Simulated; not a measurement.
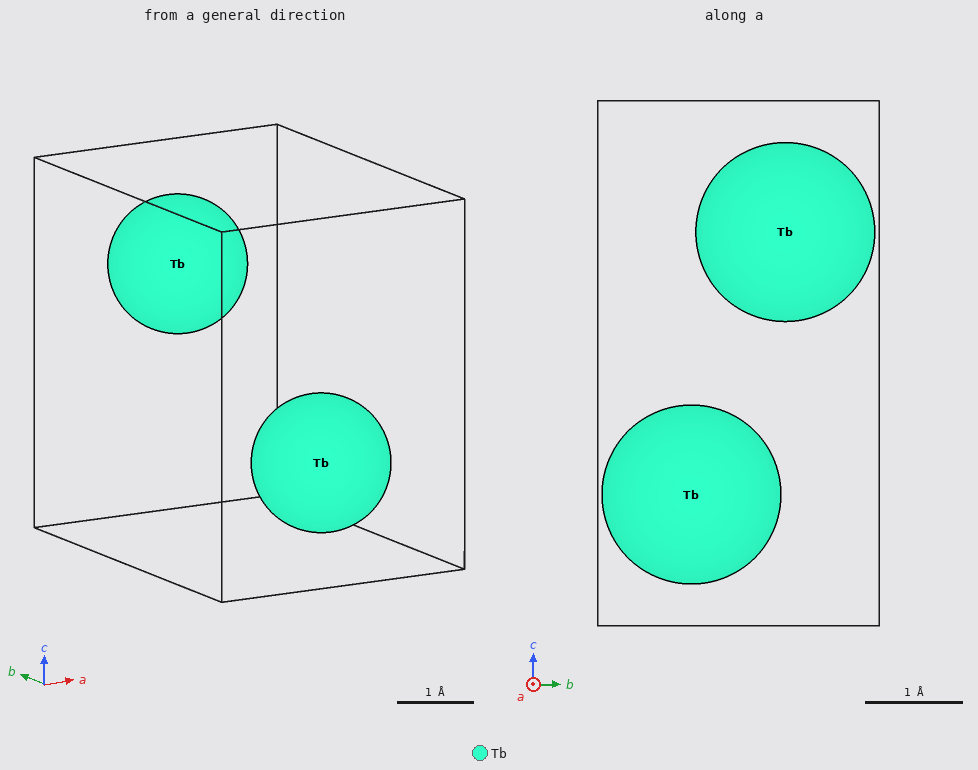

Structure drawing (spheres-only), viewed from a general direction and along the a axis. The conventional unit cell is drawn as a box.

### Determine the atoms per cell.

2 (terbium), counting shared atoms by their share.

### State the lattice type.

Primitive hexagonal.

### State the space group and its number.

P6_3/mmc (No. 194), with Tb on 2d.

### What is the name of this structure type?

Hexagonal close-packed (Mg type).

Provenance: the standard structure of this element. Earlier steps of the study may have refined or changed the cell and positions. It went into a calculation with the program.

Time and hardware: the LDA single point behind this (2 atoms in its input) needed 33 s (wall time) on 4 threads (processor not recorded). The program was a development build.
